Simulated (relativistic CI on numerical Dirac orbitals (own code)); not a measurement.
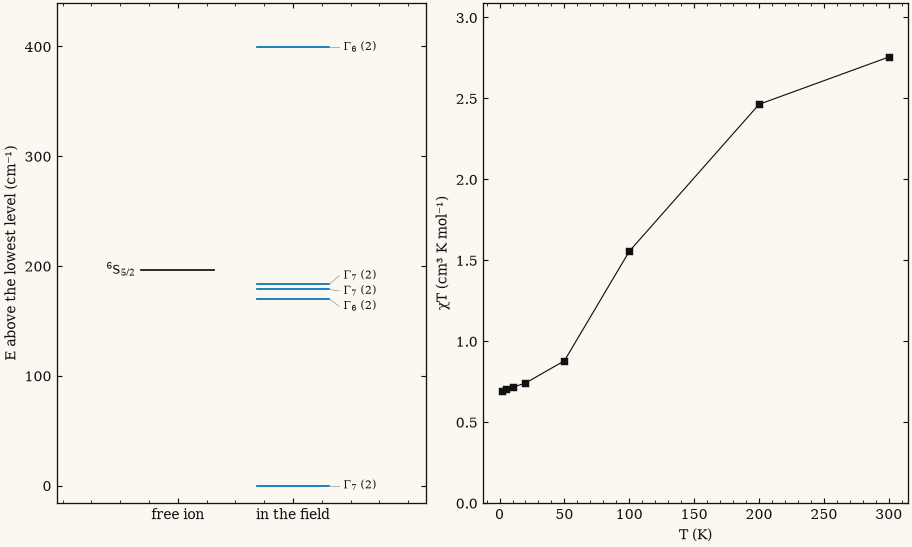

Mn²⁺ (3d⁵) in a field of D4h symmetry with 10Dq = 18,100, Ds = −1,090, Dt = 220 cm⁻¹. Labels give the double-group representation and, in brackets, the degeneracy; the lowest 5 of 126 levels are drawn. Level of the calculation: relativistic configuration interaction, KLI exchange-only orbitals, Breit term, model QED, valence Slater integrals scaled by 0.65 (in-house radial CI code). One open-shell configuration in a parametric field without covalency; powder susceptibility by Van Vleck's formula.

> Describe the ground state and the magnetism.

The free ion's lowest level is ⁶S₅/₂. The ground level is Γ₇, a Kramers doublet, with total spin S = 0.67 (from expectation values); its principal g values, for an effective spin of 1/2, are 0.29, 0.29 and 4.68. The next level lies at 170 cm⁻¹ (Γ₆). The field lowers the ground state by 196 cm⁻¹ against the free ion. χT is 0.695 cm³ K mol⁻¹ at 2 K, 0.879 at 50 K and 2.76 at 300 K, an effective moment of 4.70 μB at room temperature.

Caveat: the configuration is the one typed, which at low charge need not be the free ion's ground configuration.
